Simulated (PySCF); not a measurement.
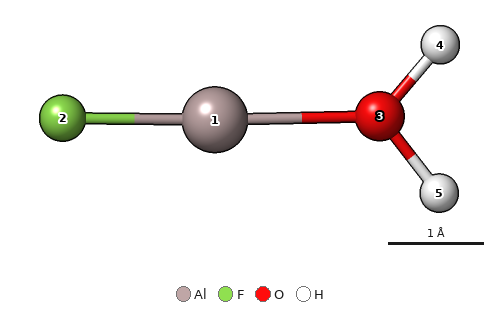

Fig. 1: The input geometry (ball-and-stick view, seen on its broad side; atoms are numbered from 1 in the order of the input). Sticks mark near contacts.

## Run report: AlH2OF (charge +2), geometry relaxation

AlH2OF, charge +2, computed with PBE0-D3(BJ)/def2-SVPD geometry optimisation, gas phase (PySCF 2.14.0).

## Input
```
{"job": {"xc": "PBE0", "basis": "def2-SVPD", "d3": "d3bj", "grid": 2, "kind": "geom", "shake": 0.01}, "charge": 2, "multiplicity": 1, "parts": [{"atoms": "0-0", "charge": 3, "multiplicity": 1}, {"atoms": "1-1", "charge": -1, "multiplicity": 1}, {"atoms": "2-4", "charge": 0, "multiplicity": 1}]}
Al     0.200238     0.381932    -0.147105
F     -0.302186    -0.641089     0.991645
O      0.664945     1.517266    -1.380689
H      0.266042     1.731148    -2.259180
H      1.500782     2.112107    -1.382343
```

The first line tells a small driver script what to run in PySCF; the rest is the geometry in Å.

Run as:
```bash
OMP_NUM_THREADS=1 python <driver script> task.json out
```

## Log
```
step   0  E = -417.44253791  max force = 0.033120
step   1  E = -417.44110366  max force = 0.027431
step   2  E = -417.44423221  max force = 0.008809
step   3  E = -417.44480599  max force = 0.005612
step   4  E = -417.44503701  max force = 0.001332
step   5  E = -417.44506710  max force = 0.000961
step   6  E = -417.44511613  max force = 0.000910
step   7  E = -417.44513750  max force = 0.000887
step   8  E = -417.44514430  max force = 0.000474
step   9  E = -417.44514464  max force = 0.000225
optimisation converged
```

## Trajectory as extended XYZ (Å, eV, eV/Å), 10 frames, from step=0 to step=9
```
5
Properties=species:S:1:pos:R:3:forces:R:3 step=0 energy=-11359.19004
Al    0.2002    0.3819   -0.1471   -0.5342  -0.9035   0.9447
F    -0.3022   -0.6411    0.9917    0.1578   0.2657  -0.3143
O     0.6650    1.5173   -1.3807    1.7031   1.5528  -0.7153
H     0.2660    1.7311   -2.2592   -0.5180  -0.2139  -0.2140
H     1.5008    2.1121   -1.3823   -0.8086  -0.7011   0.2988
5
Properties=species:S:1:pos:R:3:forces:R:3 step=1 energy=-11359.15101
Al    0.5122    0.3068   -0.1759    0.4634   0.1379  -0.0605
F     0.6767   -0.8966    0.8609   -0.0555  -0.0828   0.1064
O     0.5106    1.5992   -1.4289   -1.4105  -1.2384   0.2708
H    -0.2888    1.6088   -2.0301    0.5310   0.4135  -0.2104
H     0.9194    2.4831   -1.4039    0.4718   0.7698  -0.1063
5
Properties=species:S:1:pos:R:3:forces:R:3 step=2 energy=-11359.23615
Al    0.5081    0.3023   -0.1540    0.2477   0.1691  -0.1341
F     0.7022   -0.9086    0.8729   -0.0468  -0.0025   0.0437
O     0.4445    1.6086   -1.3904   -0.4530  -0.2412   0.1790
H    -0.2681    1.6308   -2.0841    0.1971   0.1604  -0.0835
H     0.9435    2.4682   -1.4224    0.0550  -0.0858  -0.0051
5
Properties=species:S:1:pos:R:3:forces:R:3 step=3 energy=-11359.25176
Al    0.5080    0.3105   -0.1527   -0.0357  -0.0952  -0.0693
F     0.7339   -0.8949    0.8761   -0.0270   0.0476   0.0154
O     0.3692    1.6137   -1.3725    0.2886   0.0079   0.2771
H    -0.2534    1.6663   -2.1422   -0.0464   0.0435  -0.0600
H     0.9724    2.4057   -1.3866   -0.1795  -0.0038  -0.1632
5
Properties=species:S:1:pos:R:3:forces:R:3 step=4 energy=-11359.25804
Al    0.5138    0.3035   -0.1534    0.0685   0.0052  -0.0549
F     0.7181   -0.9039    0.8768   -0.0299   0.0254   0.0231
O     0.3950    1.6133   -1.3682   -0.0529  -0.0313   0.0361
H    -0.2519    1.6564   -2.1201   -0.0215  -0.0095  -0.0259
H     0.9553    2.4320   -1.4130    0.0358   0.0102   0.0216
5
Properties=species:S:1:pos:R:3:forces:R:3 step=5 energy=-11359.25886
Al    0.5180    0.3024   -0.1567    0.0494  -0.0139  -0.0384
F     0.7169   -0.9016    0.8783   -0.0246   0.0219   0.0243
O     0.3917    1.6134   -1.3674   -0.0236   0.0016   0.0087
H    -0.2528    1.6575   -2.1221   -0.0085  -0.0086  -0.0029
H     0.9564    2.4297   -1.4101    0.0074  -0.0010   0.0082
5
Properties=species:S:1:pos:R:3:forces:R:3 step=6 energy=-11359.26020
Al    0.5325    0.2969   -0.1672    0.0156  -0.0394   0.0003
F     0.7091   -0.8963    0.8837   -0.0095   0.0129   0.0226
O     0.3892    1.6129   -1.3667    0.0089   0.0468  -0.0420
H    -0.2561    1.6586   -2.1219    0.0119  -0.0058   0.0274
H     0.9554    2.4292   -1.4059   -0.0269  -0.0145  -0.0083
5
Properties=species:S:1:pos:R:3:forces:R:3 step=7 energy=-11359.26078
Al    0.5441    0.2916   -0.1749    0.0024  -0.0323   0.0136
F     0.7013   -0.8933    0.8882    0.0012   0.0072   0.0173
O     0.3914    1.6122   -1.3678    0.0064   0.0417  -0.0456
H    -0.2590    1.6586   -2.1185    0.0143  -0.0032   0.0244
H     0.9523    2.4322   -1.4049   -0.0243  -0.0134  -0.0096
5
Properties=species:S:1:pos:R:3:forces:R:3 step=8 energy=-11359.26096
Al    0.5510    0.2879   -0.1790   -0.0004  -0.0104   0.0098
F     0.6960   -0.8924    0.8910    0.0065   0.0063   0.0107
O     0.3944    1.6121   -1.3690   -0.0044   0.0093  -0.0244
H    -0.2606    1.6581   -2.1151    0.0048  -0.0017   0.0072
H     0.9494    2.4356   -1.4059   -0.0064  -0.0036  -0.0033
5
Properties=species:S:1:pos:R:3:forces:R:3 step=9 energy=-11359.26097
Al    0.5514    0.2875   -0.1789    0.0009  -0.0011   0.0034
F     0.6955   -0.8928    0.8913    0.0063   0.0082   0.0087
O     0.3951    1.6123   -1.3693   -0.0069  -0.0050  -0.0116
H    -0.2607    1.6579   -2.1145    0.0005  -0.0012   0.0006
H     0.9489    2.4364   -1.4066   -0.0009  -0.0008  -0.0011
```

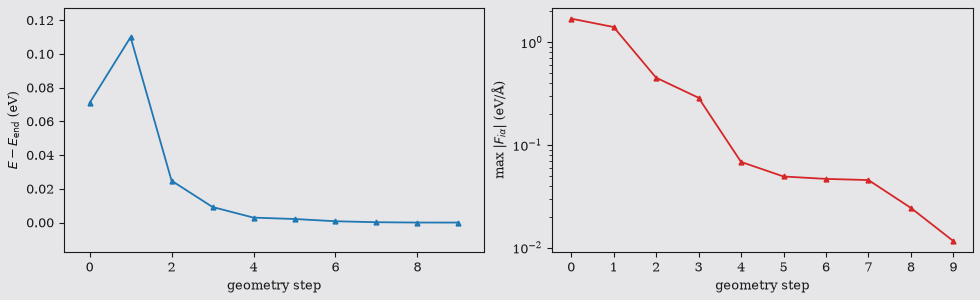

Fig. 2: Progress of the relaxation, step by step (steps are counted from 0).

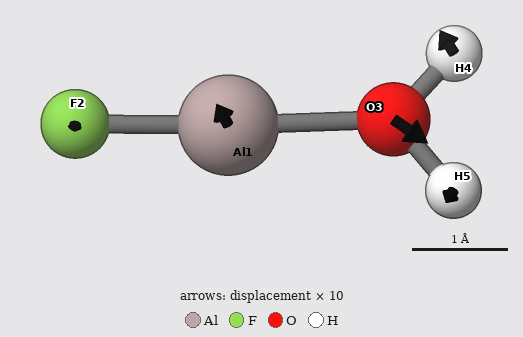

Fig. 3: The starting structure with the displacements as black arrows, magnified 10 times (ball-and-stick view, seen at a tilt). The two geometries are laid on each other by the best rigid fit. O3 moves most after the best rigid fit: 0.045 Å. Largest moves by element: O 0.045 Å, H 0.030 Å, Al 0.028 Å, F 0.010 Å. Among the contacts that change: Al1–O3 1.740 → 1.788 Å, O3–H5 1.026 → 0.994 Å, Al1–F2 1.611 → 1.600 Å, O3–H4 0.988 → 0.994 Å. Among the angles that change: H4–O3–H5 101.7° → 107.6°, Al1–O3–H4 131.6° → 126.2°, F2–Al1–O3 177.2° → 179.7°. Over 9 geometry steps the energy falls by 0.071 eV. The largest force component goes from 1.7 to 0.012 eV/Å. (Atoms are counted from 1 in the order of the input.)

## Results in brief

- outcome: converged
- total energy: −417.445145 hartree
- point group: C2v
- hardware: 1 CPU thread, shared host
- wall time: 19 s
- peak memory: 0.37 GiB

Hardware: one thread of Arm Neoverse V1. The machine was shared with other jobs.
